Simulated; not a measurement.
**Run report: HgTe, single-point calculation**

System: HgTe (F-43m, 2 atoms in the cell).
Method: DFT, PBE, plane waves, PAW, no spin polarisation.

The structure was built on a prototype by a generator; it need not be a known phase.

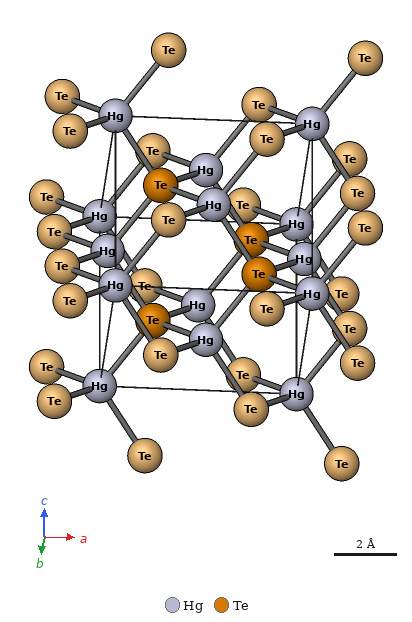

Figure 1. The structure as given in the input (ball-and-stick view of the cell 4 times as large as that of the calculation, set on its symmetry axes, seen at an oblique angle; neighbours outside the cell are drawn fainter). An atom can appear more than once, as a periodic image. Near neighbours in the periodic cell (some may lie outside the picture): Hg has 4 Te at 2.79 Å; Te has 4 Hg at 2.79 Å.

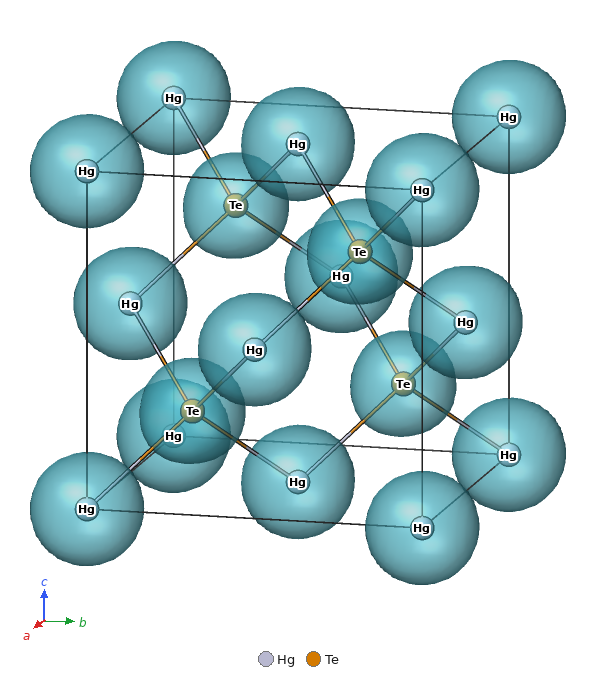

Figure 2. Isosurface of the valence pseudo-density at 0.6 e/Å³ (cyan), seen slightly off an axis. Sticks mark near contacts. The outline is the cell set on symmetry axes. At this value the density breaks into separate islands; it holds about 80 % of the electrons treated as valence (semicore included). It is pinched off along the Hg–Te (2.79 Å) contacts. On the grid the lowest density along these lines, outside the cores, is 0.39 e/Å³ (Hg–Te, 2.79 Å). In a PAW calculation such maps are meaningful between the atoms, not at the nuclei.

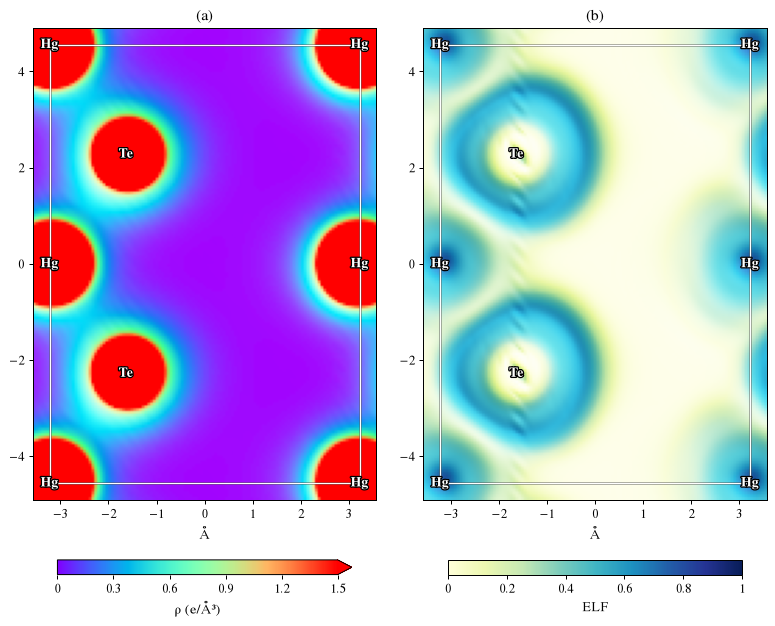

Figure 3. (a) valence electron density; (b) ELF on the (011) plane of the conventional cell. Atoms in the plane: Hg and Te. Hg–Te (2.79 Å): ρ at the midpoint is about 0.39 e/Å³; the ELF peaks at about 0.60 in the valence shell of Te, 1.2 Å from its nucleus, and drops to about 0.25 between the two atoms. Away from the nuclei the density in this plane falls to 0.007 e/Å³ at its lowest. The strong features right at Hg lie inside the PAW spheres (semicore, d or f shells) and say nothing about bonding.

The input that produced these results follows, with the program's output.

### Input file
```yaml
crystal:
  lattice:
    - [0.0, 3.2234988908, 3.2234988908]
    - [3.2234988908, 0.0, 3.2234988908]
    - [3.2234988908, 3.2234988908, 0.0]
  atoms:
    - { symbol: Hg, position: [0.0, 0.0, 0.0] }
    - { symbol: Te, position: [0.25, 0.25, 0.25] }
basis:
  ecutwfc: 420
  ecutrho_ratio: 4
kpoints:
  mp_grid: { grid: [6, 6, 6] }
hamiltonian:
  xc: pbe
scf:
  occupations: { method: gaussian, width: 0.05 }
  initial_density: { chi_scale: 0.0 }
output:
  forces: true
  stress: true
  write_density: true
  write_potential: true
  elf: true
  volumetric_format: npy
```

Launched with:
```bash
dft run input.yaml --threads 4 --pin off --max-ram 8192MiB --backend cpu --events-out ev --progress --plain --runs-dir out
```

### Log
```
Engine: dft, aarch64-unknown-linux-gnu
Pseudopotentials: kind: paw
Pseudopotential: Hg, paw, valence charge 20, recommended cutoff 420 eV (normal), Hg.paw
Pseudopotential: Te, paw, valence charge 16, recommended cutoff 420 eV (normal), Te.paw
Functional definition: PBE
  parameter kappa = 0.804
  parameter beta = 0.06672455060314922
  exchange = pbe_x(kappa = kappa, mu = beta*pi^2/3)
  correlation = pbe_c(beta = beta)
Crystal: 2 atoms, lattice volume = 66.990 Å³
Basis set: ecut = 420 eV, 1363 PW (Γ), exchange–correlation on 64×64×64 points (8 copies of the dense FFT grid, shifted against one another)
Bands: 22, of which v1, the nominal top of the filled ones, is band 18 counted from 1 (17 counted from 0)
Symmetry: 24 space group operations
Space group: F-43m (ITA 216), of the structure as read, at distance tolerance 4.1e-5 Å
k-points: 16 of 216 (time reversal used)
Non-local potential: Hg, projectors of the file, l = 0: 3, l = 1: 2, l = 2: 2, l = 3: 1
Non-local potential: Te, projectors of the file, l = 0: 2, l = 1: 2, l = 2: 2, l = 3: 2
PAW form: soft (Blöchl's): semilocal exchange-correlation on the pseudo side does not see the compensation charge
PAW one-centre angular grid: Hg, 590 points (default); XC on 64 Gauss nodes
PAW one-centre angular grid: Te, 590 points (default); XC on 64 Gauss nodes
Initial density: superposition of atomic densities (chi_scale 0, normalization cell)
Initial wavefunctions: pseudopotential atomic-orbital guess
Functional: x = pbe(κ = 0.804, μ = 0.2195149727645171), c = pbe(β = 0.06672455060314922)
SCF iter   1: F=—  HF=-20793.881869 eV  |F-HF|=—  |Δ(HF+E_count)|=         —  Δρ=2.66e-2  dr2=7.67e-1  ethr=3.10e-3  ⟨swp⟩=6.1  Hψ=1647  notcnv=0
preconditioner: auto → none  [insulator: Δε(μ)=0.874 eV  Ē_g=10.214 eV  σ=0.050 eV  W_gap=0.67  n_scr=14 (ndim 8)  ℏωp=19.2 eV  f_vac=0.169  D(μ)=0.29/eV (n_scr^D=0)  ε∞_Penn≈4.6]
SCF iter   2: F=—  HF=-20793.693129 eV  |F-HF|=—  |Δ(HF+E_count)|=   1.89e-1  Δρ=1.31e-2  dr2=9.96e-2  ethr=2.13e-3  ⟨swp⟩=3.0  Hψ=734  notcnv=0
SCF iter   3: F=—  HF=-20793.661594 eV  |F-HF|=—  |Δ(HF+E_count)|=   3.15e-2  Δρ=5.11e-3  dr2=1.05e-2  ethr=2.77e-4  ⟨swp⟩=3.0  Hψ=729  notcnv=0
SCF iter   4: F=—  HF=-20793.661320 eV  |F-HF|=—  |Δ(HF+E_count)|=   2.74e-4  Δρ=1.01e-3  dr2=3.94e-4  ethr=2.91e-5  ⟨swp⟩=2.1  Hψ=578  notcnv=0
SCF iter   5: F=—  HF=-20793.661326 eV  |F-HF|=—  |Δ(HF+E_count)|=   5.57e-6  Δρ=1.84e-4  dr2=1.14e-5  ethr=1.09e-6  ⟨swp⟩=2.0  Hψ=497  notcnv=0
SCF iter   6: F=—  HF=-20793.661329 eV  |F-HF|=—  |Δ(HF+E_count)|=   3.55e-6  Δρ=4.09e-5  dr2=4.38e-7  ethr=3.17e-8  ⟨swp⟩=2.0  Hψ=484  notcnv=0
SCF iter   7: F=-20793.661330 eV  HF=-20793.661330 eV  |F-HF|=8.51e-10  |Δ(HF+E_count)|=   6.01e-7  Δρ=5.36e-6  dr2=1.49e-8  ethr=2.78e-10  ⟨swp⟩=11.7  Hψ=2667  notcnv=0
SCF 1 converged in 7 iterations: F = -20793.661330 eV  dr2 = 1.49e-8
  greatest PAW one-centre occupation: 1.000 electrons in one spin orbital (limit 2), on the Hg atom at site 0 (counted from 0), in its partial waves of l = 0
SCF converged after 7 iterations
Free energy (F): -20793.661330 eV
Harris-Foulkes:  -20793.661330 eV  (|F-HF|=8.51e-10)
Internal energy: -20793.660973 eV  (E = F + TS)
E sigma→0 (E₀):  -20793.661151 eV
Entropy (-TS):   -0.000357 eV (-0.179 meV/atom)
Fermi energy:    8.885031 eV
--- Per-component energies (eV) ---
  E_band       = -767.644142
  E_kinetic    = 784.881996
  E_local      = -4786.833226  (includes V_loc(G=0)·N_el)
  E_nonlocal   = -237.938350
  E_hartree    = 2329.935166
  E_xc         = -345.005662
  E_vxc        = -366.856406  (∫ρ·V_xc dr)
  E_paw        = -14606.651654  (= ΣΔE_a)
  E_vpaw       = -820.765677  (= ΣTr[D̂ρ^β])
  E_aug_tail   = 0.000719  (compensation charges beyond the density's cutoff)
  E_ewald      = -3932.049962
  E_smearing   = -0.000357  (= −TS)
  E_closure    = 0.000000  (closes the sum)
  Σ components = -20793.661330   (vs F -20793.661330, Δ=0.00e0)
--- Forces (eV/Å), atoms counted from 1 ---
  atom   1  Hg     0.00000000     0.00000000     0.00000000
  atom   2  Te    -0.00000000     0.00000000     0.00000000
  max |Σ_I F_I| component: 8.79e-17 eV/Å
--- Stress (GPa, compression-positive) ---
        4.136210       0.000000      -0.000000
       -0.000000       4.136210       0.000000
       -0.000000       0.000000       4.136210
  P = ⅓ Tr σ = 4.1362 GPa (41.362 kbar)
--- Band table (eV; the first three rows and the last of 16) ---
  k-point 0: bands = ["-106.0684", "-54.5265", "-54.5265", "-54.5265", "-27.8822", "-27.8822", "-27.8822", "-27.8738", "-27.8738", "-3.1717", "1.4698", "1.4698", "1.4698", "2.0090", "2.0090", "8.1682", "8.8698", "8.8698", "8.8698", "13.1002", "13.1002", "13.1002"]
  k-point 1: bands = ["-106.0684", "-54.5265", "-54.5265", "-54.5265", "-27.8823", "-27.8821", "-27.8821", "-27.8738", "-27.8738", "-3.0365", "1.5066", "1.5066", "1.5266", "2.0061", "2.0061", "6.5126", "8.5754", "8.5754", "9.6858", "13.1575", "13.4788", "13.4788"]
  k-point 2: bands = ["-106.0684", "-54.5266", "-54.5265", "-54.5265", "-27.8825", "-27.8820", "-27.8820", "-27.8737", "-27.8737", "-2.7460", "1.5705", "1.5705", "1.8210", "2.0156", "2.0156", "4.5220", "8.0841", "8.0841", "9.6814", "13.8825", "13.8825", "14.7187"]
  k-point 15: bands = ["-106.0684", "-54.5266", "-54.5265", "-54.5265", "-27.8827", "-27.8820", "-27.8817", "-27.8738", "-27.8734", "-2.3868", "1.6856", "1.7618", "1.8867", "2.0262", "2.6029", "3.3297", "6.2613", "6.3500", "11.6349", "12.5387", "15.3477", "15.5466"]
```

### File rho_z.tsv
```
# z_ang	rho[e/angstrom^3]
# format = dft-planar-average/11
# lattice	0.000000000	3.223498891	3.223498891
# lattice	3.223498891	0.000000000	3.223498891
# lattice	3.223498891	3.223498891	0.000000000
# sites	2
# site	80	0.000000000	0.000000000	0.000000000
# site	52	1.611749445	1.611749445	1.611749445
0.000000	1.127273e0
0.142460	1.119262e0
0.284920	1.057433e0
0.427380	9.830746e-1
0.569839	9.337818e-1
0.712299	9.241904e-1
0.854759	9.425319e-1
0.997219	9.601160e-1
1.139679	9.435648e-1
1.282139	8.686888e-1
1.424599	7.360055e-1
1.567059	5.715594e-1
1.709518	4.105885e-1
1.851978	2.817115e-1
1.994438	1.970124e-1
2.136898	1.487957e-1
2.279358	1.199706e-1
2.421818	9.923227e-2
2.564278	8.389373e-2
2.706738	7.387039e-2
2.849197	6.888175e-2
2.991657	6.916282e-2
3.134117	7.616462e-2
3.276577	9.207334e-2
3.419037	1.218074e-1
3.561497	1.773000e-1
3.703957	2.717812e-1
3.846416	4.080510e-1
3.988876	5.768710e-1
4.131336	7.597343e-1
4.273796	9.306856e-1
4.416256	1.061424e0
```

### File v_z.tsv
```
# z_ang	v_es[eV]	v_tot[eV]
# format = dft-planar-average/11
# xc	pbe
# density_cutoff_ev	1680
# datasets	Hg=:simpson_from_first_knot:soft	Te=:simpson_from_first_knot:soft
# lattice	0.000000000	3.223498891	3.223498891
# lattice	3.223498891	0.000000000	3.223498891
# lattice	3.223498891	3.223498891	0.000000000
# sites	2
# site	80	0.000000000	0.000000000	0.000000000
# site	52	1.611749445	1.611749445	1.611749445
0.000000	1.653458e0	-9.682037e0
0.142460	9.097175e-1	-1.069124e1
0.284920	6.393465e-1	-1.112202e1
0.427380	1.026565e0	-1.080336e1
0.569839	2.104340e0	-9.697787e0
0.712299	3.746349e0	-7.922616e0
0.854759	5.660800e0	-5.776475e0
0.997219	7.428999e0	-3.696390e0
1.139679	8.641073e0	-2.114149e0
1.282139	9.104672e0	-1.248161e0
1.424599	8.970262e0	-9.496700e-1
1.567059	8.574204e0	-8.659704e-1
1.709518	8.221678e0	-6.876172e-1
1.851978	8.144249e0	-1.946390e-1
1.994438	8.463287e0	6.880216e-1
2.136898	9.167732e0	1.907723e0
2.279358	1.009067e1	3.297491e0
2.421818	1.095540e1	4.573039e0
2.564278	1.154309e1	5.503362e0
2.706738	1.186125e1	6.068797e0
2.849197	1.199164e1	6.311542e0
2.991657	1.195180e1	6.282143e0
3.134117	1.174197e1	5.990701e0
3.276577	1.133197e1	5.315225e0
3.419037	1.062256e1	4.133911e0
3.561497	9.559521e0	2.462253e0
3.703957	8.253816e0	4.657989e-1
3.846416	6.889656e0	-1.620492e0
3.988876	5.617782e0	-3.601107e0
4.131336	4.501821e0	-5.379331e0
4.273796	3.529691e0	-6.934137e0
4.416256	2.592835e0	-8.359879e0
```

### Key numbers

| quantity | value |
| --- | --- |
| outcome | converged |
| space group (tolerance 0.01 Å) | F-43m (216) |
| electrons treated | 36 |
| free energy | −20793.6613 eV |
| Fermi energy | 8.885 eV |
| pressure | 4.14 GPa |
| largest force (length of the vector) | under 0.001 eV/Å |
| hardware | 4 threads of Arm Neoverse V1, 24 GiB of memory available, shared host |
| wall time | 1.2 s (CPU time 4 s) |
| peak memory | 0.35 GiB |

### Remarks

Settings chosen away from the usual ones: scf.initial_density.chi_scale = 0.0. Spin–orbit coupling is left out, which matters for Hg.
